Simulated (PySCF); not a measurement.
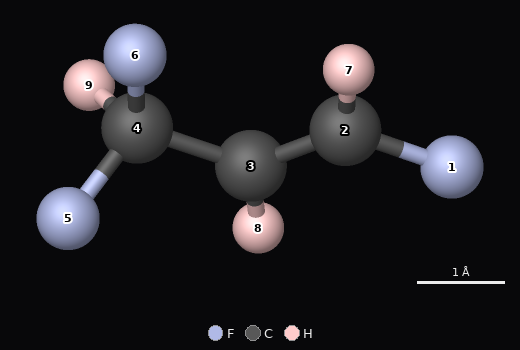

Figure 1. The structure as given in the input (ball-and-stick view, seen at a tilt; atoms are numbered from 1 in the order of the input).

Geometry relaxation of C3H3F3

System: C3H3F3.
Method: PBE0-D3(BJ)/def2-SVP geometry optimisation, gas phase (PySCF 2.14.0).

It belongs to a series of runs on one base structure; here: constitutional isomer.

## Log
```
step   0  E = -414.88113300  max force = 0.048954
step   1  E = -414.88265157  max force = 0.017703
step   2  E = -414.88386228  max force = 0.008316
step   3  E = -414.88480950  max force = 0.004399
step   4  E = -414.88494122  max force = 0.004232
step   5  E = -414.88494245  max force = 0.003130
step   6  E = -414.88503564  max force = 0.001251
step   7  E = -414.88505500  max force = 0.000194
step   8  E = -414.88505724  max force = 0.000134
optimisation converged
```

## Trajectory as extended XYZ (Å, eV, eV/Å), 9 frames, from step=0 to step=8
```
9
Properties=species:S:1:pos:R:3:forces:R:3 step=0 energy=-11289.49066
F     2.5908   -0.1085    0.0356   -1.5100   0.4772  -0.1448
C     1.3060    0.3237   -0.1081    1.4344  -0.9029   0.2054
C     0.2724   -0.4840    0.1048    1.3924   0.4654   0.1294
C    -1.0976   -0.0457   -0.0419   -2.5173   0.4841   0.1579
F    -1.8035   -0.1968    1.1233    0.4592  -0.1172  -0.0144
F    -1.2357    1.2624   -0.3809    0.5485  -0.1649  -0.0956
H     1.2516    1.3568   -0.4238   -0.0514   0.3769  -0.1107
H     0.4511   -1.4942    0.4352    0.0089  -0.5523   0.1048
H    -1.6774   -0.6309   -0.7778    0.2353  -0.0663  -0.2319
9
Properties=species:S:1:pos:R:3:forces:R:3 step=1 energy=-11289.53198
F     2.4834   -0.1549   -0.6076    0.2559  -0.0626   0.4074
C     1.2794    0.2864   -0.2928   -0.0486   0.1988  -0.7353
C     0.2999   -0.5084    0.1130   -0.4346  -0.0640   0.1786
C    -1.1162   -0.0066    0.1836    0.9103  -0.2200  -0.0234
F    -1.6262   -0.1688    1.4185   -0.1731   0.0690   0.1248
F    -1.1419    1.3054   -0.1336   -0.3276   0.1569   0.0770
H     1.1479    1.3487   -0.5266   -0.0127  -0.0743   0.0687
H     0.4799   -1.5608    0.3432   -0.0049  -0.0485  -0.1262
H    -1.7515   -0.5555   -0.5334   -0.1646   0.0447   0.0285
9
Properties=species:S:1:pos:R:3:forces:R:3 step=2 energy=-11289.56493
F     2.5061   -0.1914   -0.5664    0.0946   0.0347   0.2937
C     1.3004    0.2906   -0.3136   -0.2359   0.0170  -0.4276
C     0.2971   -0.4799    0.0929   -0.2064  -0.0536   0.1327
C    -1.1237   -0.0083    0.1865    0.4275   0.0429  -0.0752
F    -1.6184   -0.1867    1.4284   -0.0181  -0.0363   0.1200
F    -1.2194    1.3062   -0.1157    0.0006   0.0540   0.0156
H     1.2026    1.3529   -0.5558   -0.0049   0.0010   0.0135
H     0.4783   -1.5321    0.3252   -0.0061  -0.0529  -0.0886
H    -1.7683   -0.5657   -0.5173   -0.0512  -0.0068   0.0159
9
Properties=species:S:1:pos:R:3:forces:R:3 step=3 energy=-11289.59071
F     2.5138   -0.1494   -0.4966   -0.0157   0.0347   0.0249
C     1.2708    0.2802   -0.3434    0.1434  -0.1482   0.0732
C     0.2923   -0.5161    0.0750    0.0007   0.2262  -0.0808
C    -1.1030   -0.0042    0.1839   -0.1436  -0.1157  -0.0508
F    -1.5835   -0.1735    1.4362    0.0234  -0.0350   0.0742
F    -1.1724    1.3164   -0.1062    0.0525  -0.0286  -0.0095
H     1.1438    1.3389   -0.5856   -0.0066  -0.0226  -0.0440
H     0.4759   -1.5689    0.3078   -0.0159   0.0532  -0.0092
H    -1.7832   -0.5376   -0.5068   -0.0381   0.0358   0.0219
9
Properties=species:S:1:pos:R:3:forces:R:3 step=4 energy=-11289.59429
F     2.5315   -0.1535   -0.4557   -0.0952  -0.1033   0.0057
C     1.2836    0.2735   -0.3495   -0.0048   0.2162   0.0420
C     0.2827   -0.4983    0.0582    0.1162  -0.2176  -0.0443
C    -1.1169   -0.0057    0.1828    0.0979   0.0749  -0.0461
F    -1.5660   -0.1899    1.4464   -0.0160  -0.0042  -0.0256
F    -1.1835    1.3171   -0.0953   -0.0796   0.0102  -0.0037
H     1.1698    1.3268   -0.6204   -0.0109   0.0068  -0.0096
H     0.4614   -1.5492    0.2974    0.0151  -0.0167   0.0476
H    -1.8080   -0.5352   -0.4997   -0.0226   0.0338   0.0339
9
Properties=species:S:1:pos:R:3:forces:R:3 step=5 energy=-11289.59432
F     2.5155   -0.1861   -0.4399    0.1257   0.1240  -0.0635
C     1.2836    0.2850   -0.3471   -0.0276  -0.1593   0.0557
C     0.2851   -0.4929    0.0537   -0.1610  -0.0058  -0.0298
C    -1.1167   -0.0050    0.1790    0.0567   0.0306  -0.0004
F    -1.5605   -0.1953    1.4440   -0.0291   0.0070   0.0033
F    -1.1940    1.3179   -0.0957   -0.0251   0.0088  -0.0037
H     1.1849    1.3370   -0.6296    0.0307  -0.0125   0.0137
H     0.4695   -1.5417    0.2985    0.0271   0.0017   0.0237
H    -1.8128   -0.5333   -0.4985    0.0025   0.0056   0.0010
9
Properties=species:S:1:pos:R:3:forces:R:3 step=6 energy=-11289.59686
F     2.5222   -0.1724   -0.4456    0.0306   0.0446  -0.0241
C     1.2831    0.2796   -0.3453   -0.0071  -0.0643   0.0245
C     0.2847   -0.4994    0.0555   -0.0508  -0.0088  -0.0376
C    -1.1150   -0.0039    0.1786    0.0204   0.0226   0.0029
F    -1.5632   -0.1906    1.4425   -0.0152   0.0017   0.0066
F    -1.1879    1.3192   -0.0972   -0.0075  -0.0018  -0.0057
H     1.1760    1.3312   -0.6254    0.0134  -0.0007   0.0133
H     0.4672   -1.5486    0.3008    0.0114   0.0061   0.0237
H    -1.8124   -0.5294   -0.4995    0.0050   0.0006  -0.0036
9
Properties=species:S:1:pos:R:3:forces:R:3 step=7 energy=-11289.59739
F     2.5247   -0.1682   -0.4492    0.0030  -0.0008   0.0026
C     1.2831    0.2752   -0.3424    0.0069  -0.0004   0.0097
C     0.2839   -0.5041    0.0558   -0.0093   0.0026  -0.0100
C    -1.1141   -0.0023    0.1762   -0.0013  -0.0006  -0.0027
F    -1.5674   -0.1838    1.4392    0.0001   0.0047  -0.0010
F    -1.1833    1.3199   -0.1045    0.0033  -0.0024   0.0014
H     1.1739    1.3288   -0.6142   -0.0007  -0.0020  -0.0027
H     0.4649   -1.5525    0.3060   -0.0018   0.0017   0.0044
H    -1.8110   -0.5275   -0.5026   -0.0001  -0.0028  -0.0018
9
Properties=species:S:1:pos:R:3:forces:R:3 step=8 energy=-11289.59745
F     2.5261   -0.1702   -0.4429   -0.0052  -0.0063   0.0057
C     1.2842    0.2731   -0.3398    0.0034   0.0069   0.0019
C     0.2828   -0.5049    0.0555    0.0056  -0.0019  -0.0030
C    -1.1145   -0.0009    0.1735   -0.0014   0.0020   0.0012
F    -1.5693   -0.1804    1.4363   -0.0012   0.0014  -0.0014
F    -1.1811    1.3212   -0.1078    0.0009  -0.0008  -0.0046
H     1.1761    1.3264   -0.6132   -0.0002  -0.0010  -0.0006
H     0.4620   -1.5529    0.3082   -0.0022  -0.0002   0.0021
H    -1.8116   -0.5258   -0.5056    0.0002  -0.0002  -0.0012
```

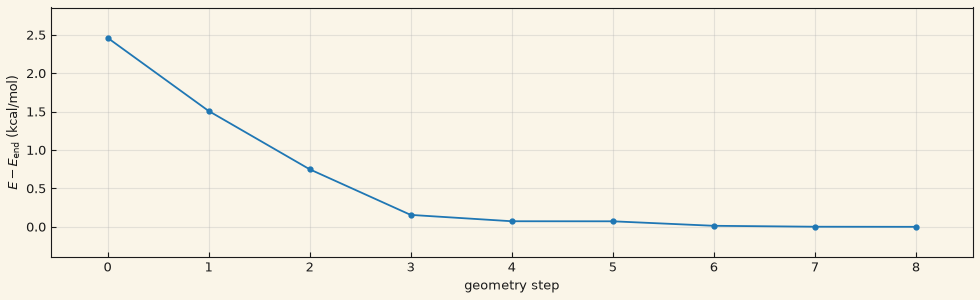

Figure 2. Progress of the relaxation, step by step (steps are counted from 0).

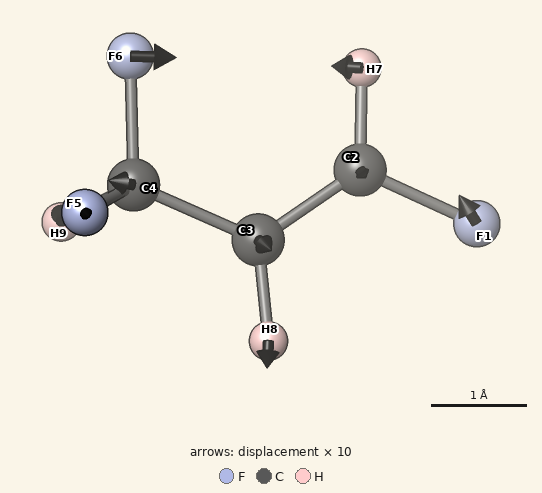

Figure 3. The starting structure with the displacements as black arrows, magnified 10 times (ball-and-stick view, seen at a tilt). The two geometries are laid on each other by the best rigid fit. The energy falls by 2.46 kcal/mol in 8 geometry steps. The largest force component goes from 2.5 to 0.0069 eV/Å. The atom that moves furthest after the best rigid fit is F6 (0.050 Å). By element the largest moves are F 0.050 Å, H 0.035 Å, C 0.031 Å. Distances before and after: C3–C4 1.446 → 1.490 Å, F1–C2 1.363 → 1.323 Å, C4–F5 1.371 → 1.354 Å, C2–H7 1.082 → 1.094 Å. Among the angles that change: F5–C4–H9 103.7° → 107.3°, C3–C4–F6 114.4° → 111.1°, F5–C4–F6 105.4° → 107.9°. (Atoms are counted from 1 in the order of the input.)

This output came from the following input.

## Input
```
{"job": {"xc": "PBE0", "basis": "def2-SVP", "d3": "d3bj", "grid": 1, "shake": 0.01, "kind": "geom"}, "charge": 0, "multiplicity": 1}
F      2.590810    -0.108520     0.035580
C      1.306050     0.323720    -0.108120
C      0.272390    -0.483980     0.104780
C     -1.097550    -0.045750    -0.041930
F     -1.803510    -0.196780     1.123290
F     -1.235710     1.262350    -0.380860
H      1.251600     1.356830    -0.423800
H      0.451110    -1.494150     0.435170
H     -1.677370    -0.630880    -0.777830
```

The first line tells a small driver script what to run in PySCF; the rest is the geometry in Å.

Run as:
```bash
OMP_NUM_THREADS=1 python <driver script> task.json out
```

## Results in brief

```json
{"quantity": "outcome", "value": "converged"}
{"quantity": "total energy", "value": "−414.885057 hartree"}
{"quantity": "dipole moment", "value": "1.35 D"}
{"quantity": "point group", "value": "C1"}
{"quantity": "hardware", "value": "1 CPU thread, shared host"}
{"quantity": "wall time", "value": "28 s"}
{"quantity": "peak memory", "value": "0.39 GiB"}
```

Hardware used: one thread of Arm Neoverse V1. The machine was shared with other jobs.
